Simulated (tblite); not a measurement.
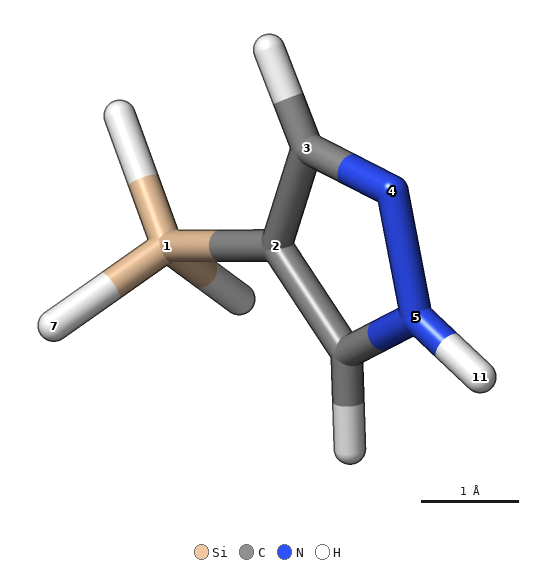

The structure as given in the input (stick view, seen at a tilt; atoms are numbered from 1 in the order of the input).

## Geometry relaxation, with input and output: C3H6N2Si

System: C3H6N2Si, SMILES [SiH3]c1cn[nH]c1.
Method: GFN2-xTB geometry optimisation, gas phase (tblite 0.8.0).

## Output
```
step      E/eV     max force
  0    -463.16176    2.034
  1    -463.30564    1.528
  2    -463.39082    0.654
  3    -463.41139    0.461
  4    -463.42301    0.281
  5    -463.42981    0.301
  6    -463.43599    0.301
  7    -463.44203    0.233
  8    -463.44515    0.119
  9    -463.44652    0.103
 10    -463.44750    0.101
 11    -463.44873    0.128
 12    -463.45014    0.121
 13    -463.45134    0.126
 14    -463.45211    0.074
 15    -463.45253    0.046
 16    -463.45274    0.039
 17    -463.45288    0.045
 18    -463.45301    0.037
 19    -463.45323    0.049
 20    -463.45358    0.064
 21    -463.45406    0.061
 22    -463.45456    0.073
 23    -463.45494    0.051
 24    -463.45517    0.043
 25    -463.45530    0.033
 26    -463.45537    0.022
 27    -463.45542    0.019
 28    -463.45546    0.022
 29    -463.45551    0.027
 30    -463.45557    0.022
 31    -463.45560    0.011
 32    -463.45562    0.007
```

## Trajectory as extended XYZ (Å, eV, eV/Å), 9 of the 33 frames kept, from step=0 to step=32
```
12
Properties=species:S:1:pos:R:3:forces:R:3 step=0 energy=-463.16176
Si   -1.9304   -0.0519    0.0051   -1.4380  -0.2340  -0.0330
C    -0.1212    0.1370   -0.0074    0.8900  -1.4600   0.0150
C     0.6563    1.2805    0.0440    1.5380  -0.3470  -0.1500
N     1.9517    0.9398    0.0116    0.5250   0.6770   0.1830
N     2.0561   -0.4032   -0.0225   -1.1200  -0.1220  -0.1230
C     0.7921   -0.9254   -0.0447    0.3350   0.5440   0.0370
H    -2.3289   -0.6381    1.3008   -0.0120  -0.0180  -0.1800
H    -2.6265    1.2373   -0.1273    0.1340  -0.0800  -0.0360
H    -2.2871   -0.9315   -1.1345   -0.0290   0.1330   0.2600
H     0.2739    2.2985    0.0848    0.6390  -0.4730  -0.0350
H     2.9563   -0.9637   -0.0575   -1.4600   1.4140   0.0710
H     0.6088   -1.9798   -0.0784   -0.0020  -0.0330  -0.0100
12
Properties=species:S:1:pos:R:3:forces:R:3 step=4 energy=-463.42301
Si   -1.9692   -0.0600    0.0055    0.0530   0.0440   0.0230
C    -0.1136    0.1061   -0.0041   -0.0500  -0.0010   0.0020
C     0.7016    1.2537    0.0363   -0.1140   0.0490   0.0230
N     1.9840    0.9518    0.0211   -0.1870   0.0240  -0.0020
N     2.0224   -0.3788   -0.0283   -0.0490  -0.1790  -0.0060
C     0.7952   -0.9282   -0.0442   -0.1130  -0.0100  -0.0060
H    -2.3372   -0.6455    1.2957   -0.1080  -0.0850  -0.0020
H    -2.6211    1.2401   -0.1318    0.0230   0.0410  -0.0380
H    -2.2981   -0.9306   -1.1246   -0.1370  -0.0450   0.0240
H     0.3305    2.2586    0.0814    0.2690   0.0810  -0.0150
H     2.8900   -0.8833   -0.0535    0.2660   0.0890   0.0060
H     0.6169   -1.9844   -0.0795    0.1470  -0.0070  -0.0090
12
Properties=species:S:1:pos:R:3:forces:R:3 step=8 energy=-463.44515
Si   -1.9771   -0.0588    0.0092   -0.0850  -0.0480  -0.0010
C    -0.1242    0.1020   -0.0027    0.0260  -0.0430   0.0010
C     0.6918    1.2495    0.0385    0.0250   0.0530   0.0040
N     1.9686    0.9429    0.0219    0.1020   0.0100  -0.0090
N     2.0166   -0.3875   -0.0297    0.0460   0.0760   0.0110
C     0.7859   -0.9334   -0.0452    0.1180  -0.0120   0.0020
H    -2.3606   -0.6622    1.2910   -0.0730  -0.0140  -0.0420
H    -2.6145    1.2487   -0.1400    0.0270   0.0100  -0.0090
H    -2.3279   -0.9366   -1.1140   -0.0920   0.0080   0.0540
H     0.3872    2.2744    0.0783   -0.0440   0.0550   0.0020
H     2.9135   -0.8469   -0.0514   -0.0230  -0.0420  -0.0010
H     0.6417   -1.9928   -0.0819   -0.0290  -0.0530  -0.0100
12
Properties=species:S:1:pos:R:3:forces:R:3 step=12 energy=-463.45014
Si   -1.9824   -0.0632    0.0102    0.1120   0.0300   0.0010
C    -0.1190    0.0980   -0.0018    0.0020   0.0200   0.0040
C     0.6957    1.2529    0.0389   -0.0130  -0.0120  -0.0070
N     1.9752    0.9491    0.0210   -0.0350  -0.0090   0.0070
N     2.0260   -0.3809   -0.0284   -0.0040  -0.0570  -0.0090
C     0.7981   -0.9351   -0.0447   -0.0500   0.0410   0.0060
H    -2.3834   -0.6700    1.2836   -0.0450  -0.0030  -0.0080
H    -2.6067    1.2520   -0.1434    0.0380  -0.0160   0.0030
H    -2.3565   -0.9391   -1.1037   -0.0590  -0.0100   0.0030
H     0.3907    2.2822    0.0779   -0.0180  -0.1020  -0.0030
H     2.9182   -0.8488   -0.0512    0.0170   0.0090   0.0000
H     0.6452   -1.9979   -0.0844    0.0550   0.1080   0.0020
12
Properties=species:S:1:pos:R:3:forces:R:3 step=16 energy=-463.45274
Si   -1.9767   -0.0646    0.0108   -0.0320  -0.0110  -0.0030
C    -0.1162    0.0980   -0.0009   -0.0030  -0.0100  -0.0030
C     0.6981    1.2516    0.0385   -0.0090   0.0020   0.0040
N     1.9773    0.9502    0.0212    0.0110  -0.0030   0.0000
N     2.0303   -0.3801   -0.0286    0.0070   0.0060  -0.0020
C     0.8022   -0.9315   -0.0438   -0.0030  -0.0080  -0.0030
H    -2.4039   -0.6744    1.2760    0.0070   0.0200  -0.0070
H    -2.5947    1.2524   -0.1451    0.0370   0.0080   0.0060
H    -2.3827   -0.9405   -1.0946    0.0050   0.0130   0.0060
H     0.3897    2.2768    0.0773   -0.0300   0.0050   0.0010
H     2.9232   -0.8475   -0.0511   -0.0020   0.0150   0.0000
H     0.6546   -1.9910   -0.0857    0.0130  -0.0370   0.0020
12
Properties=species:S:1:pos:R:3:forces:R:3 step=20 energy=-463.45358
Si   -1.9788   -0.0664    0.0100    0.0580   0.0280   0.0010
C    -0.1167    0.0942   -0.0015    0.0160  -0.0370   0.0010
C     0.6961    1.2500    0.0392   -0.0390  -0.0170  -0.0060
N     1.9764    0.9507    0.0215   -0.0490   0.0200   0.0010
N     2.0308   -0.3792   -0.0293    0.0050   0.0000   0.0030
C     0.8037   -0.9342   -0.0446    0.0150  -0.0120  -0.0020
H    -2.4091   -0.6693    1.2735   -0.0080  -0.0080   0.0430
H    -2.5777    1.2571   -0.1437   -0.0010   0.0440  -0.0040
H    -2.3908   -0.9378   -1.0922   -0.0080  -0.0180  -0.0390
H     0.3782    2.2736    0.0776    0.0130  -0.0260   0.0020
H     2.9257   -0.8428   -0.0511   -0.0040   0.0030  -0.0010
H     0.6635   -1.9964   -0.0852    0.0010   0.0230   0.0000
12
Properties=species:S:1:pos:R:3:forces:R:3 step=24 energy=-463.45517
Si   -1.9771   -0.0654    0.0085   -0.0420  -0.0050   0.0070
C    -0.1169    0.0771   -0.0030   -0.0150  -0.0180   0.0020
C     0.6826    1.2412    0.0392   -0.0050  -0.0200  -0.0070
N     1.9650    0.9545    0.0222    0.0070  -0.0020  -0.0040
N     2.0321   -0.3751   -0.0302    0.0200   0.0080   0.0070
C     0.8112   -0.9431   -0.0464    0.0190   0.0110   0.0080
H    -2.4185   -0.6576    1.2767    0.0050   0.0090  -0.0090
H    -2.5407    1.2766   -0.1414   -0.0120  -0.0080  -0.0090
H    -2.4055   -0.9334   -1.0949    0.0070   0.0280   0.0130
H     0.3559    2.2613    0.0788    0.0000  -0.0140   0.0010
H     2.9307   -0.8304   -0.0516    0.0210  -0.0030  -0.0010
H     0.6824   -2.0065   -0.0839   -0.0050   0.0130  -0.0080
12
Properties=species:S:1:pos:R:3:forces:R:3 step=28 energy=-463.45546
Si   -1.9798   -0.0649    0.0093    0.0200   0.0090   0.0040
C    -0.1178    0.0726   -0.0029    0.0110   0.0000   0.0030
C     0.6801    1.2378    0.0384    0.0040   0.0040   0.0020
N     1.9636    0.9554    0.0217   -0.0010  -0.0050  -0.0010
N     2.0348   -0.3740   -0.0294   -0.0050  -0.0080   0.0000
C     0.8144   -0.9440   -0.0456   -0.0020  -0.0090   0.0020
H    -2.4205   -0.6550    1.2771   -0.0060   0.0010   0.0100
H    -2.5372    1.2790   -0.1426   -0.0160  -0.0010  -0.0060
H    -2.4081   -0.9294   -1.0944   -0.0060   0.0070  -0.0080
H     0.3521    2.2571    0.0791   -0.0080  -0.0010  -0.0020
H     2.9343   -0.8284   -0.0518    0.0010   0.0110   0.0000
H     0.6852   -2.0069   -0.0850    0.0080  -0.0070  -0.0040
12
Properties=species:S:1:pos:R:3:forces:R:3 step=32 energy=-463.45562
Si   -1.9790   -0.0633    0.0108    0.0000  -0.0020  -0.0020
C    -0.1167    0.0697   -0.0020    0.0000  -0.0040   0.0030
C     0.6796    1.2359    0.0383   -0.0030  -0.0020   0.0040
N     1.9632    0.9549    0.0212   -0.0020   0.0000   0.0030
N     2.0359   -0.3745   -0.0288    0.0000   0.0030  -0.0050
C     0.8161   -0.9465   -0.0446    0.0040   0.0010  -0.0040
H    -2.4223   -0.6523    1.2791    0.0010   0.0060  -0.0030
H    -2.5389    1.2797   -0.1449   -0.0040  -0.0030   0.0020
H    -2.4104   -0.9240   -1.0953   -0.0010   0.0030   0.0010
H     0.3476    2.2540    0.0787    0.0030   0.0030  -0.0020
H     2.9374   -0.8247   -0.0519   -0.0050  -0.0050   0.0000
H     0.6887   -2.0097   -0.0866    0.0060   0.0020   0.0030
```

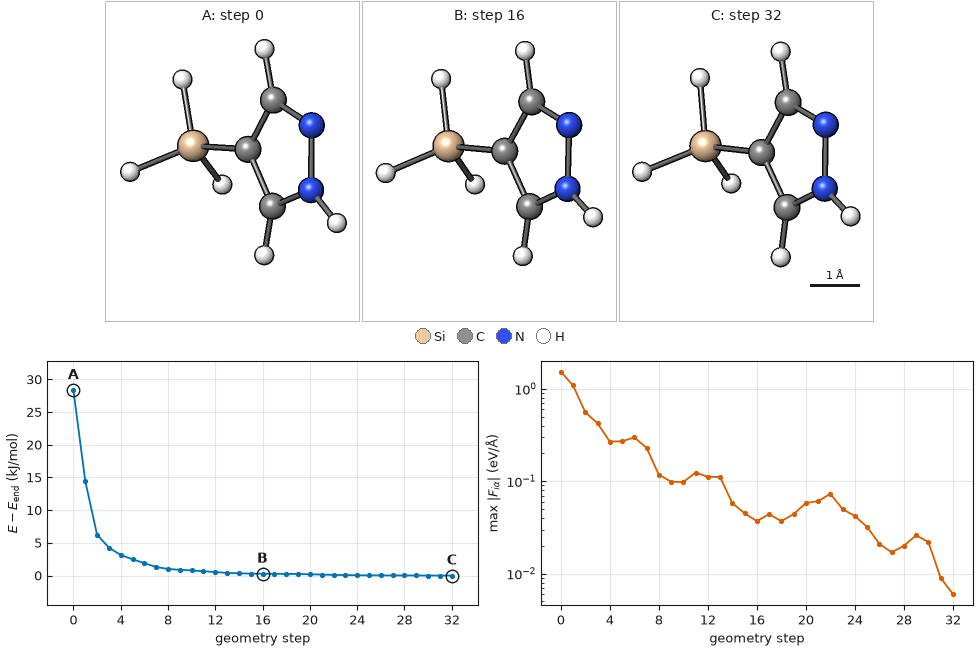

Frames of the relaxation (ball-and-stick view, seen at a tilt) above the curves, on which the letters mark them (steps are counted from 0).

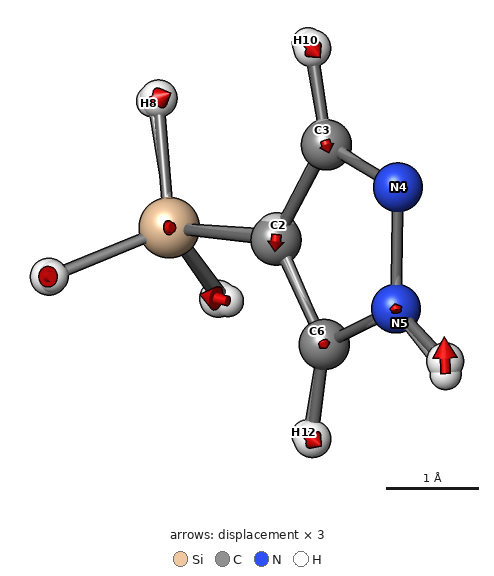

Start (faint) and end (solid) with the displacements as red arrows, magnified 3 times (ball-and-stick view, seen at a tilt). The two geometries are laid on each other by the best rigid fit. The largest move after the best rigid fit is that of H11, 0.14 Å. Largest moves by element: H 0.14 Å, C 0.07 Å, Si 0.05 Å, N 0.04 Å. Distances before and after: N5–H11 1.061 → 1.008 Å, Si1–C2 1.819 → 1.867 Å, C2–C3 1.384 → 1.413 Å, C3–N4 1.340 → 1.314 Å. Among the angles that change: N4–N5–H11 126.4° → 119.7°, N4–C3–H10 125.3° → 120.4°, N4–N5–C6 108.0° → 112.0°. After 32 geometry steps the energy has fallen by 28.4 kJ/mol. Largest force component: 1.5 eV/Å at the start, 0.006 eV/Å at the end. (Atoms are counted from 1 in the order of the input.)

This output came from the following input.

## Input file
```
{"job": {"kind": "relax", "xc": "GFN2-xTB", "basis": "xTB"}, "charge": 0, "multiplicity": 1}
Si    -1.930400    -0.051900     0.005100
C     -0.121200     0.137000    -0.007400
C      0.656300     1.280500     0.044000
N      1.951700     0.939800     0.011600
N      2.056100    -0.403200    -0.022500
C      0.792100    -0.925400    -0.044700
H     -2.328900    -0.638100     1.300800
H     -2.626500     1.237300    -0.127300
H     -2.287100    -0.931500    -1.134500
H      0.273900     2.298500     0.084800
H      2.956300    -0.963700    -0.057500
H      0.608800    -1.979800    -0.078400
```

The first line tells a small driver script what to run in tblite; the rest is the geometry in Å.

Launched with:
```bash
OMP_NUM_THREADS=1 python <driver script> task.json out
```

## Summary

- outcome: converged
- total energy: −463.4556 eV
- hardware: 1 CPU thread, shared host
- peak memory: 0.18 GiB

Cost: the GFN2-xTB geometry optimisation behind this (12 atoms in its input) took 0.16 s of wall time on one thread of Arm Neoverse V1. The machine was shared, so the time is rough.
